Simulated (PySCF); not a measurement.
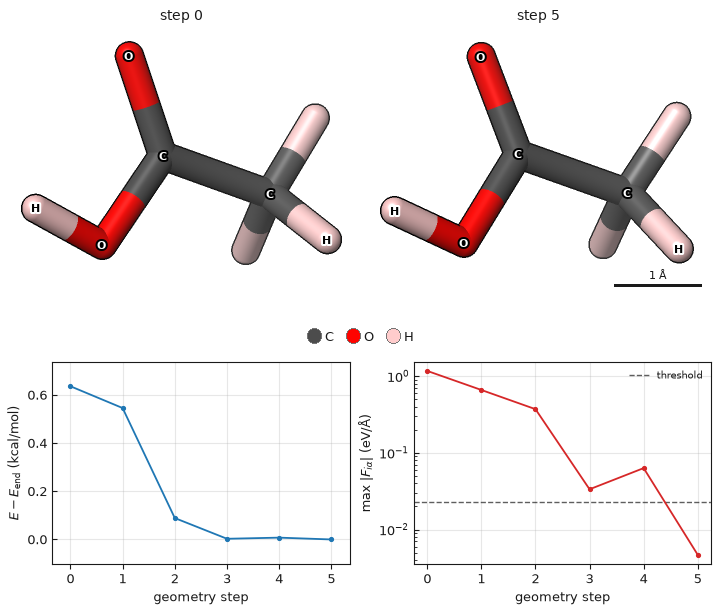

First and last geometry of a relaxation of C$_{2}$H$_{4}$O$_{2}$, with the history of the run. The picture is a stick view, seen at a tilt.

The start comes from MMFF94s.

All numbers below come from PBE0-D3(BJ)/def2-SVP geometry optimisation, gas phase in PySCF. 

Read the history and describe the run.

Answer. It converged. After 5 geometry steps the energy has fallen by 0.64 kcal/mol. The largest force component goes from 1.2 to 0.0047 eV/Å. The largest move after the best rigid fit is that of an O atom, 0.14 Å. Largest moves by element: O 0.14 Å, H 0.12 Å, C 0.03 Å. Near-neighbour distances that change, for instance: C–O 1.219 → 1.202 Å, H–O 0.980 → 0.970 Å, C–C 1.493 → 1.499 Å, C–H 1.093 → 1.099 Å. Bond angles that change, for instance: H–C–H 110.6° → 107.3°, H–C–H 108.6° → 110.8°, C–O–H 104.1° → 106.2°. The run took of the order of 15 core-seconds on a shared host.

```tsv
step	E − E(0), kcal/mol	largest force component, eV/Å
0	0.00	1.1718
1	-0.09	0.6613
2	-0.55	0.3716
3	-0.63	0.0335
4	-0.63	0.0632
5	-0.64	0.0047
```
